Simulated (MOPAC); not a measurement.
## Saddle-point search, with input and output: AlH3S2O

AlH3S2O, computed with AM1, closed shell (MOPAC 23.2.5).

The geometry was optimised with AM1.

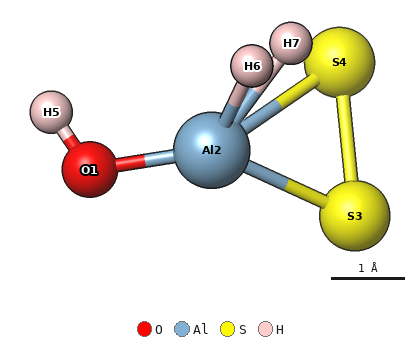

Fig. 1: The starting structure (ball-and-stick view, seen at a tilt; atoms are numbered from 1 in the order of the input). Sticks mark near contacts. Bond lengths as drawn: Al–H 1.61 to 1.86 Å, Al–O 1.71 Å, Al–S 2.34 to 2.49 Å, H–O 0.96 Å and S–S 2.16 Å.

Summary

```csv
quantity,value
outcome,converged
heat of formation,−26.93 kcal/mol
basis functions,19
largest force,0.001 eV/Å
HOMO,−8.66 eV
LUMO,−2.20 eV
dipole moment,5.36 D
hardware,"1 thread of Arm Neoverse N1, 60 GiB of memory available, shared host"
peak memory,0.12 GiB
```

MOPAC's energies along a path are heats of formation.

The input (alh3os2.mop)
```
am1 gnorm=0.1 ts cycles=150 aux(precision=9) threads=1
AlH3OS2 ts

O     -2.192850 1     0.514162 1     0.568888 1
Al    -0.504641 1     0.306919 1     0.747905 1
S      0.944169 1    -1.487303 1     1.126652 1
S      1.340980 1    -0.467428 1    -0.735318 1
H     -2.463241 1     1.076757 1    -0.155834 1
H      0.512180 1     1.552077 1     0.605933 1
H      1.023147 1     1.097510 1     0.034907 1
```

Launched with:
```bash
mopac alh3os2.mop
```

Output
```
MOPAC v23.2.5
AM1 CALCULATION RESULTS

 *  AM1        - The AM1 Hamiltonian to be used
 *  TS         - USE EF ROUTINE FOR TS SEARCH
 *  THREADS=1  - MULTI-THREADING NOT USED
 *  CYCLES=    - DO A MAXIMUM OF 150 STEPS
 *  GNORM      - EXIT WHEN GRADIENT NORM DROPS BELOW 0.100
 *  AUX        - OUTPUT AUXILIARY INFORMATION
am1 gnorm=0.1 ts cycles=150 aux(precision=9) threads=1
 AlH3OS2 ts

   ATOM   CHEMICAL          X               Y               Z
  NUMBER   SYMBOL      (ANGSTROMS)     (ANGSTROMS)     (ANGSTROMS)

     1       O         -2.19285000  *   0.51416200  *   0.56888800  *
     2      Al         -0.50464100  *   0.30691900  *   0.74790500  *
     3       S          0.94416900  *  -1.48730300  *   1.12665200  *
     4       S          1.34098000  *  -0.46742800  *  -0.73531800  *
     5       H         -2.46324100  *   1.07675700  *  -0.15583400  *
     6       H          0.51218000  *   1.55207700  *   0.60593300  *
     7       H          1.02314700  *   1.09751000  *   0.03490700  *

          CARTESIAN COORDINATES

    NO.       ATOM           X           Y           Z

     1         O         -2.1928      0.5142      0.5689
     2        Al         -0.5046      0.3069      0.7479
     3         S          0.9442     -1.4873      1.1267
     4         S          1.3410     -0.4674     -0.7353
     5         H         -2.4632      1.0768     -0.1558
     6         H          0.5122      1.5521      0.6059
     7         H          1.0231      1.0975      0.0349

           Empirical Formula: H3 O Al S2  =     7 atoms

      MOLECULAR POINT GROUP   :   C1

      RHF CALCULATION, NO. OF DOUBLY OCCUPIED LEVELS = 12

          Transition state refinement using EF

          HESSIAN CALCULATED NUMERICALLY

 CYCLE:     1 TIME:   0.035 TIME LEFT:  2.00D  GRAD.:     5.229 HEAT: -26.89290
 CYCLE:     2 TIME:   0.004 TIME LEFT:  2.00D  GRAD.:     4.142 HEAT: -26.86224
 CYCLE:     3 TIME:   0.004 TIME LEFT:  2.00D  GRAD.:     7.492 HEAT: -26.89643
 CYCLE:     4 TIME:   0.004 TIME LEFT:  2.00D  GRAD.:     1.250 HEAT: -26.91543
 CYCLE:     5 TIME:   0.008 TIME LEFT:  2.00D  GRAD.:     4.162 HEAT: -26.92002
 CYCLE:     6 TIME:   0.004 TIME LEFT:  2.00D  GRAD.:     1.899 HEAT: -26.92499
 CYCLE:     7 TIME:   0.000 TIME LEFT:  2.00D  GRAD.:     5.207 HEAT: -26.91882
 CYCLE:     8 TIME:   0.008 TIME LEFT:  2.00D  GRAD.:     2.581 HEAT: -26.92696
 CYCLE:     9 TIME:   0.004 TIME LEFT:  2.00D  GRAD.:     2.359 HEAT: -26.92774
 CYCLE:    10 TIME:   0.004 TIME LEFT:  2.00D  GRAD.:     0.458 HEAT: -26.92875
 CYCLE:    11 TIME:   0.004 TIME LEFT:  2.00D  GRAD.:     2.892 HEAT: -26.92586
 CYCLE:    12 TIME:   0.004 TIME LEFT:  2.00D  GRAD.:     1.493 HEAT: -26.92974
 CYCLE:    13 TIME:   0.004 TIME LEFT:  2.00D  GRAD.:     0.290 HEAT: -26.93024
 CYCLE:    14 TIME:   0.004 TIME LEFT:  2.00D  GRAD.:     0.294 HEAT: -26.93046
 CYCLE:    15 TIME:   0.004 TIME LEFT:  2.00D  GRAD.:     0.402 HEAT: -26.93026
 CYCLE:    16 TIME:   0.000 TIME LEFT:  2.00D  GRAD.:     0.281 HEAT: -26.93076
 CYCLE:    17 TIME:   0.004 TIME LEFT:  2.00D  GRAD.:     0.140 HEAT: -26.93066
 CYCLE:    18 TIME:   0.004 TIME LEFT:  2.00D  GRAD.:     0.029 HEAT: -26.93064

     GRADIENT =  0.02868 IS LESS THAN CUTOFF =  0.10000

 -------------------------------------------------------------------------------
 am1 gnorm=0.1 ts cycles=150 aux(precision=9) threads=1
 AlH3OS2 ts

     GEOMETRY OPTIMISED USING EIGENVECTOR FOLLOWING (TS).
     SCF FIELD WAS ACHIEVED

                              AM1 CALCULATION

          FINAL HEAT OF FORMATION =        -26.93064 KCAL/MOL =    -112.67778 KJ/MOL

          COSMO AREA              =        127.00 SQUARE ANGSTROMS
          COSMO VOLUME            =        120.01 CUBIC ANGSTROMS

          GRADIENT NORM           =          0.02868          =       0.01084 PER ATOM
          IONIZATION POTENTIAL    =          8.664400 EV
          HOMO LUMO ENERGIES (EV) =         -8.664 -2.196
          NO. OF FILLED LEVELS    =         12
          MOLECULAR WEIGHT        =        110.1246         POINT GROUP:  C1

          MOLECULAR DIMENSIONS (Angstroms)

            Atom       Atom       Distance
            H     5    S     3     4.51779
            H     7    O     1     2.66607
            H     6    S     4     2.05601

          SCF CALCULATIONS        =         45

          WALL-CLOCK TIME         =      0.113 SECONDS
          COMPUTATION TIME        =      0.083 SECONDS

   ATOM   CHEMICAL          X               Y               Z
  NUMBER   SYMBOL      (ANGSTROMS)     (ANGSTROMS)     (ANGSTROMS)

     1       O         -2.19764396  *   0.51734714  *   0.54854196  *
     2      Al         -0.51395740  *   0.26582128  *   0.71992199  *
     3       S          0.96480901  *  -1.48240006  *   1.14408035  *
     4       S          1.34517901  *  -0.47653519  *  -0.73565439  *
     5       H         -2.44591847  *   1.23831876  *  -0.02854336  *
     6       H          0.47561805  *   1.56975265  *   0.58959423  *
     7       H          0.96959930  *   1.14193270  *   0.05340439  *

                             CARTESIAN COORDINATES

   1    O       -2.197643957     0.517347144     0.548541958
   2   Al       -0.513957398     0.265821279     0.719921992
   3    S        0.964809015    -1.482400065     1.144080351
   4    S        1.345179010    -0.476535192    -0.735654392
   5    H       -2.445918473     1.238318757    -0.028543362
   6    H        0.475618045     1.569752647     0.589594235
   7    H        0.969599305     1.141932701     0.053404393

           Empirical Formula: H3 O Al S2  =     7 atoms

      MOLECULAR POINT GROUP   :   C1

                  EIGENVALUES
 -36.63599 -21.26995 -18.57474 -17.89486 -15.48950 -14.39608 -13.92752 -12.53974
 -12.39331 -10.85227  -9.51776  -8.66440  -2.19571  -1.66963  -1.08477  -0.69396
   0.87138   1.66252   4.94294

              NET ATOMIC CHARGES AND DIPOLE CONTRIBUTIONS

  ATOM NO.   TYPE          CHARGE      No. of ELECS.   s-Pop       p-Pop
    1          O          -0.432405        6.4324     1.84100     4.59140
    2         Al           0.535738        2.4643     0.95241     1.51185
    3          S          -0.076043        6.0760     1.95035     4.12569
    4          S          -0.459608        6.4596     1.95759     4.50201
    5          H           0.233371        0.7666     0.76663
    6          H          -0.064493        1.0645     1.06449
    7          H           0.263440        0.7366     0.73656
 DIPOLE           X         Y         Z       TOTAL
 POINT-CHG.    -1.742     3.550     1.772     4.333
 HYBRID        -0.508     1.247    -0.953     1.650
 SUM           -2.251     4.797     0.819     5.362

          ATOMIC ORBITAL ELECTRON POPULATIONS

     Atom    s        px        py        pz
    1  O   1.84100   1.42522   1.52594   1.64024
    2 Al   0.95241   0.54218   0.49649   0.47318
    3  S   1.95035   1.55901   1.34070   1.22598
    4  S   1.95759   1.71304   1.53545   1.25352
    5  H   0.76663
    6  H   1.06449
    7  H   0.73656

 *                    *
 * JOB ENDED NORMALLY *
 *                    *

 TOTAL JOB TIME:             0.12 SECONDS

 == MOPAC DONE ==
```

Trajectory as extended XYZ (Å, eV, eV/Å), 18 frames, from step=0 to step=17
```
7
Properties=species:S:1:pos:R:3:forces:R:3 step=0 energy=-1.16619
O    -2.1928    0.5142    0.5689   -0.0421  -0.0403  -0.0499
Al   -0.5046    0.3069    0.7479    0.0029   0.0464   0.0802
S     0.9442   -1.4873    1.1267   -0.0047   0.0281  -0.0224
S     1.3410   -0.4674   -0.7353    0.0443   0.0690   0.0414
H    -2.4632    1.0768   -0.1558    0.0051   0.0470   0.0437
H     0.5122    1.5521    0.6059   -0.0505  -0.0503  -0.0178
H     1.0231    1.0975    0.0359    0.0450  -0.0999  -0.0751
7
Properties=species:S:1:pos:R:3:forces:R:3 step=1 energy=-1.16486
O    -2.1953    0.5241    0.5636   -0.0259   0.0538  -0.0835
Al   -0.5104    0.2812    0.7349   -0.0089  -0.0134  -0.0144
S     0.9577   -1.4853    1.1338    0.0023  -0.0047   0.0212
S     1.3409   -0.4725   -0.7351    0.0055  -0.0043  -0.0111
H    -2.4556    1.1436   -0.1203    0.0433  -0.0458   0.0927
H     0.4999    1.5622    0.5961   -0.0463   0.0359   0.0377
H     0.9913    1.1312    0.0560    0.0301  -0.0216  -0.0426
7
Properties=species:S:1:pos:R:3:forces:R:3 step=2 energy=-1.16634
O    -2.1963    0.5247    0.5595   -0.0603   0.1433  -0.1561
Al   -0.5124    0.2695    0.7239   -0.0048   0.0079  -0.0016
S     0.9635   -1.4850    1.1410   -0.0016   0.0100   0.0000
S     1.3424   -0.4739   -0.7360    0.0046  -0.0038  -0.0005
H    -2.4485    1.1940   -0.0834    0.0675  -0.1469   0.1604
H     0.4807    1.5688    0.5975    0.0251  -0.0314  -0.0321
H     0.9768    1.1385    0.0558   -0.0305   0.0209   0.0300
7
Properties=species:S:1:pos:R:3:forces:R:3 step=3 energy=-1.16716
O    -2.1983    0.5254    0.5606   -0.0105  -0.0037  -0.0336
Al   -0.5146    0.2699    0.7252    0.0013   0.0093   0.0062
S     0.9619   -1.4846    1.1390   -0.0003   0.0073  -0.0015
S     1.3483   -0.4736   -0.7344   -0.0097   0.0086   0.0101
H    -2.4495    1.1966   -0.0735    0.0085  -0.0059   0.0290
H     0.4767    1.5640    0.5871    0.0050  -0.0030  -0.0032
H     0.9764    1.1324    0.0472    0.0057  -0.0126  -0.0070
7
Properties=species:S:1:pos:R:3:forces:R:3 step=4 energy=-1.16736
O    -2.1978    0.5215    0.5560   -0.0404   0.0835  -0.0825
Al   -0.5145    0.2666    0.7216    0.0092  -0.0070  -0.0060
S     0.9631   -1.4836    1.1413    0.0042  -0.0020   0.0109
S     1.3474   -0.4752   -0.7342   -0.0062  -0.0127  -0.0123
H    -2.4478    1.2202   -0.0517    0.0315  -0.0820   0.0793
H     0.4768    1.5682    0.5840   -0.0188   0.0256   0.0276
H     0.9707    1.1406    0.0514    0.0204  -0.0054  -0.0169
7
Properties=species:S:1:pos:R:3:forces:R:3 step=5 energy=-1.16758
O    -2.1993    0.5219    0.5536   -0.0041   0.0090  -0.0233
Al   -0.5155    0.2624    0.7151   -0.0075   0.0195   0.0100
S     0.9653   -1.4834    1.1447   -0.0049   0.0098  -0.0054
S     1.3494   -0.4758   -0.7345   -0.0037   0.0038   0.0006
H    -2.4479    1.2410   -0.0268    0.0126  -0.0238   0.0200
H     0.4673    1.5700    0.5861    0.0315  -0.0320  -0.0285
H     0.9677    1.1402    0.0498   -0.0239   0.0136   0.0266
7
Properties=species:S:1:pos:R:3:forces:R:3 step=6 energy=-1.16731
O    -2.1992    0.5150    0.5480   -0.0498   0.1234  -0.0863
Al   -0.5157    0.2627    0.7148    0.0182  -0.0135   0.0018
S     0.9642   -1.4815    1.1452    0.0049  -0.0051   0.0047
S     1.3504   -0.4776   -0.7342   -0.0123  -0.0061  -0.0062
H    -2.4469    1.2619   -0.0014    0.0321  -0.1184   0.0774
H     0.4708    1.5701    0.5799   -0.0214   0.0319   0.0318
H     0.9646    1.1441    0.0502    0.0283  -0.0122  -0.0232
7
Properties=species:S:1:pos:R:3:forces:R:3 step=7 energy=-1.16766
O    -2.1981    0.5199    0.5532   -0.0280   0.0529  -0.0523
Al   -0.5147    0.2656    0.7200    0.0105  -0.0072   0.0011
S     0.9638   -1.4830    1.1427    0.0026   0.0002   0.0036
S     1.3477   -0.4758   -0.7347   -0.0073  -0.0054  -0.0033
H    -2.4464    1.2312   -0.0384    0.0156  -0.0516   0.0470
H     0.4742    1.5684    0.5852   -0.0073   0.0155   0.0142
H     0.9690    1.1406    0.0510    0.0138  -0.0044  -0.0103
7
Properties=species:S:1:pos:R:3:forces:R:3 step=8 energy=-1.16770
O    -2.1993    0.5195    0.5508    0.0226  -0.0588   0.0362
Al   -0.5154    0.2633    0.7158   -0.0063   0.0175   0.0069
S     0.9648   -1.4827    1.1446   -0.0030   0.0047  -0.0024
S     1.3494   -0.4764   -0.7344   -0.0037   0.0039  -0.0012
H    -2.4484    1.2452   -0.0174   -0.0129   0.0475  -0.0389
H     0.4698    1.5696    0.5846    0.0129  -0.0166  -0.0113
H     0.9684    1.1406    0.0495   -0.0096   0.0019   0.0107
7
Properties=species:S:1:pos:R:3:forces:R:3 step=9 energy=-1.16774
O    -2.1990    0.5169    0.5479    0.0041  -0.0069   0.0080
Al   -0.5151    0.2625    0.7139   -0.0016   0.0026   0.0020
S     0.9652   -1.4819    1.1460   -0.0011   0.0012  -0.0006
S     1.3486   -0.4774   -0.7349   -0.0045  -0.0031  -0.0038
H    -2.4482    1.2558   -0.0053    0.0013   0.0022  -0.0101
H     0.4707    1.5712    0.5854    0.0053  -0.0012  -0.0007
H     0.9665    1.1442    0.0527   -0.0034   0.0052   0.0053
7
Properties=species:S:1:pos:R:3:forces:R:3 step=10 energy=-1.16762
O    -2.1994    0.5220    0.5537    0.0280  -0.0743   0.0415
Al   -0.5156    0.2639    0.7175   -0.0085   0.0239   0.0080
S     0.9645   -1.4833    1.1433   -0.0041   0.0067  -0.0018
S     1.3497   -0.4756   -0.7340   -0.0037   0.0054  -0.0013
H    -2.4485    1.2346   -0.0304   -0.0161   0.0592  -0.0445
H     0.4697    1.5683    0.5841    0.0152  -0.0214  -0.0141
H     0.9698    1.1383    0.0479   -0.0109   0.0005   0.0122
7
Properties=species:S:1:pos:R:3:forces:R:3 step=11 energy=-1.16778
O    -2.1982    0.5167    0.5487   -0.0160   0.0351  -0.0220
Al   -0.5145    0.2638    0.7160    0.0064  -0.0104  -0.0009
S     0.9647   -1.4821    1.1452    0.0017  -0.0010   0.0018
S     1.3474   -0.4771   -0.7352   -0.0055  -0.0075  -0.0044
H    -2.4474    1.2490   -0.0151    0.0104  -0.0327   0.0192
H     0.4733    1.5709    0.5864   -0.0042   0.0139   0.0109
H     0.9670    1.1444    0.0539    0.0072   0.0026  -0.0047
7
Properties=species:S:1:pos:R:3:forces:R:3 step=12 energy=-1.16781
O    -2.1984    0.5186    0.5508   -0.0037   0.0026  -0.0065
Al   -0.5147    0.2646    0.7177    0.0024   0.0016   0.0023
S     0.9644   -1.4827    1.1441    0.0005   0.0016   0.0005
S     1.3476   -0.4764   -0.7349   -0.0042  -0.0021  -0.0022
H    -2.4472    1.2400   -0.0257    0.0020  -0.0050   0.0036
H     0.4730    1.5698    0.5864    0.0026   0.0002   0.0009
H     0.9687    1.1418    0.0518    0.0004   0.0010   0.0014
7
Properties=species:S:1:pos:R:3:forces:R:3 step=13 energy=-1.16782
O    -2.1982    0.5182    0.5501   -0.0030   0.0043  -0.0066
Al   -0.5145    0.2649    0.7183    0.0015   0.0019   0.0019
S     0.9645   -1.4826    1.1441    0.0004   0.0014   0.0002
S     1.3470   -0.4764   -0.7351   -0.0030  -0.0013  -0.0014
H    -2.4468    1.2400   -0.0261    0.0020  -0.0060   0.0044
H     0.4736    1.5698    0.5872    0.0022  -0.0007   0.0001
H     0.9689    1.1418    0.0520   -0.0001   0.0004   0.0013
7
Properties=species:S:1:pos:R:3:forces:R:3 step=14 energy=-1.16781
O    -2.1973    0.5171    0.5472    0.0043  -0.0071   0.0068
Al   -0.5138    0.2666    0.7222   -0.0020  -0.0002  -0.0017
S     0.9653   -1.4823    1.1437   -0.0016  -0.0007   0.0006
S     1.3437   -0.4765   -0.7360    0.0017   0.0009   0.0011
H    -2.4448    1.2360   -0.0325   -0.0020   0.0073  -0.0042
H     0.4773    1.5688    0.5912   -0.0047   0.0034   0.0026
H     0.9701    1.1409    0.0536    0.0043  -0.0036  -0.0053
7
Properties=species:S:1:pos:R:3:forces:R:3 step=15 energy=-1.16783
O    -2.1982    0.5174    0.5484    0.0018  -0.0022  -0.0001
Al   -0.5145    0.2653    0.7196   -0.0009   0.0019   0.0012
S     0.9649   -1.4823    1.1441   -0.0011   0.0008  -0.0001
S     1.3464   -0.4766   -0.7353   -0.0023   0.0009   0.0001
H    -2.4461    1.2421   -0.0241    0.0001  -0.0003  -0.0005
H     0.4742    1.5691    0.5874   -0.0032   0.0037   0.0045
H     0.9688    1.1411    0.0516    0.0057  -0.0049  -0.0051
7
Properties=species:S:1:pos:R:3:forces:R:3 step=16 energy=-1.16782
O    -2.1977    0.5173    0.5483    0.0011  -0.0032   0.0028
Al   -0.5140    0.2658    0.7200   -0.0003   0.0010   0.0003
S     0.9649   -1.4824    1.1441   -0.0004   0.0002   0.0003
S     1.3451   -0.4765   -0.7356    0.0001  -0.0002  -0.0003
H    -2.4458    1.2389   -0.0279   -0.0008   0.0030  -0.0024
H     0.4755    1.5697    0.5896   -0.0001  -0.0005  -0.0002
H     0.9695    1.1417    0.0532    0.0003  -0.0003  -0.0005
7
Properties=species:S:1:pos:R:3:forces:R:3 step=17 energy=-1.16782
O    -2.1976    0.5173    0.5485    0.0001   0.0000   0.0004
Al   -0.5140    0.2658    0.7199    0.0000   0.0001  -0.0001
S     0.9648   -1.4824    1.1441    0.0000   0.0001   0.0004
S     1.3452   -0.4765   -0.7357   -0.0003  -0.0007  -0.0003
H    -2.4459    1.2383   -0.0285    0.0001   0.0002  -0.0001
H     0.4756    1.5698    0.5896   -0.0002   0.0004   0.0002
H     0.9696    1.1419    0.0534    0.0003  -0.0001  -0.0005
```

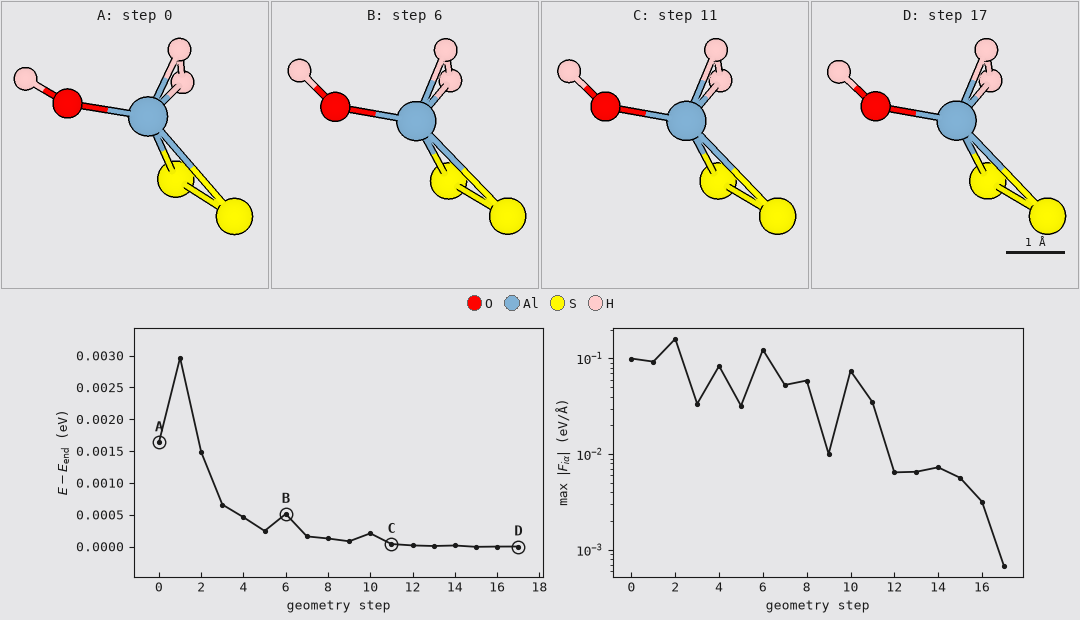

Fig. 2: Frames of the saddle-point search (ball-and-stick view, seen at a tilt) above the curves, on which the letters mark them (steps are counted from 0).

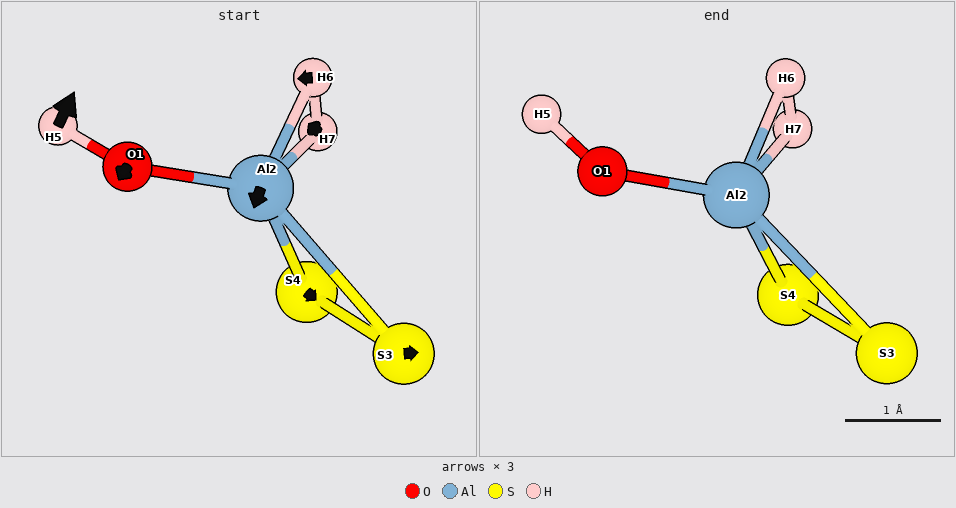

Fig. 3: Before (left) and after (right) the saddle-point search, at one scale (ball-and-stick view, seen at a tilt). The black arrows give the displacements, magnified 3 times. H5 moves most after the best rigid fit: 0.14 Å. Largest moves by element: H 0.14 Å, Al 0.08 Å, O 0.07 Å, S 0.05 Å. Distances before and after: H6–H7 0.890 → 0.845 Å, Al2–H6 1.614 → 1.642 Å, Al2–S4 2.491 → 2.475 Å, Al2–H7 1.862 → 1.847 Å. Among the angles that change: O1–Al2–H6 121.3° → 117.9°, O1–Al2–H7 135.9° → 133.2°, O1–Al2–S3 136.2° → 138.9°. The energy falls by 0.002 eV in 17 geometry steps. The largest force component goes from 0.1 to 0.00068 eV/Å. (Atoms are counted from 1 in the order of the input.)

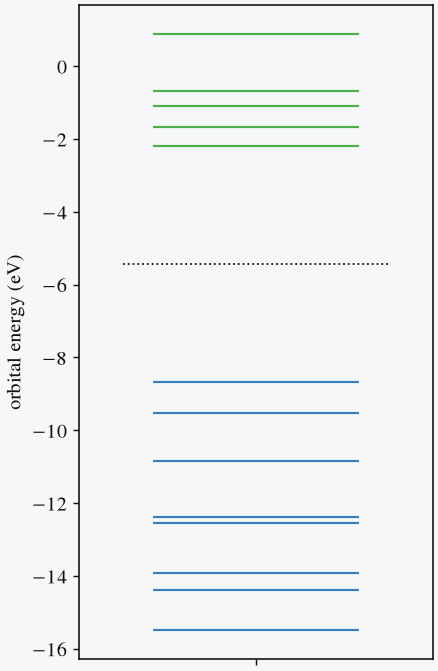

Fig. 4: Orbital energies near the frontier; the dotted line parts filled from empty levels, and levels within 0.02 eV of each other stand side by side. Highest filled −8.66 eV, lowest empty −2.20 eV, 6.46 eV apart.
